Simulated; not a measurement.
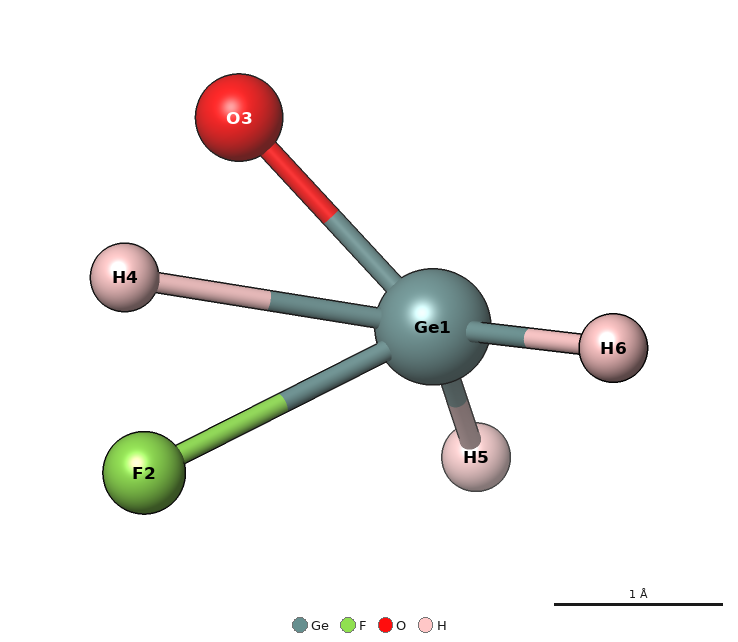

The picture comes from a calculation with the program.

Orthographic view. Depth is shown by fading: the farther an atom, the more it takes the colour of the background. Geometry: start.

Write a Z-matrix (Å, degrees) in the order of the atom numbers, with these reference atoms: 2 to 1; 3 to 1, 2; 4 to 1, 3, 2; 5 to 1, 3, 4; 6 to 1, 5, 3.

```
Ge 
F    1   2.105
O    1   1.707   2    74.6
H    1   1.946   3    40.2   2     0.1
H    1   1.535   3   121.0   4    98.5
H    1   1.535   5   115.8   3  -163.4
```

The PBE0-D4/def2-SVP run behind this (6 atoms in its input) took 46 s of wall time on 2 threads of AMD EPYC 7R43. The host was shared, and the program was a development build.
